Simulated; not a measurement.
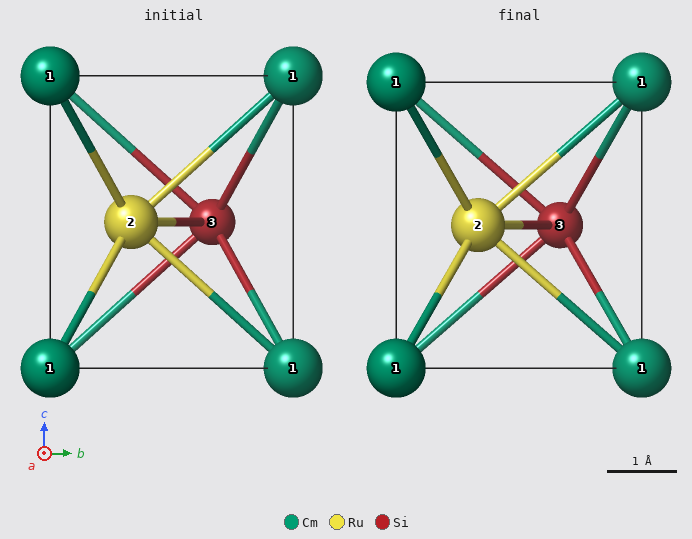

The structure of crystalline CmSiRu (built on the BaPtSb type) (coarse preliminary run) before (left) and after (right) a relaxation, at one scale.

A ball-and-stick model of the cell of the calculation, seen along the a axis.

Case: volume 20.521 Å^3/atom.

The calculation used DFT PBEsol, scalar-relativistic, plane waves, PAW. Settings: plane-wave cutoff 420 eV; k-point mesh 6 × 6 × 4; occupations gaussian; smearing width 0.05 eV; collinear spin; cell relaxed at fixed volume; force threshold 0.04 eV/Å; at most 40 steps.

What changed between the two?

Answer. After 2 accepted moves (3 points after the start) the energy has fallen by 8.9 meV per cell of the calculation. All forces vanish by symmetry, so only the cell relaxes. Pressure: −5.10 GPa at the start and −6.17 GPa at the end. The SCF was repeated once at an unchanged geometry on a basis and grid sized afresh for the cell, which shifted the energy by 0.1 meV per cell of the calculation at most. The atoms keep their places relative to the cell (all moves are under 0.005 Å). The drawn cell changes at constant volume: a = b 4.086 → 4.130 Å (+1.1 %), c 4.257 → 4.167 Å (−2.1 %). Near-neighbour distances that change, for instance: Ru2–Si3 2.359 → 2.385 Å, Cm1–Si3 3.178 → 3.167 Å, Cm1–Ru2 3.178 → 3.167 Å. The space group stays P-6m2 (No. 187). The run may lie on a higher electronic state than the lowest, so the end point isn't shown to be the ground-state structure. The run took roughly 60 core-seconds on a shared host.
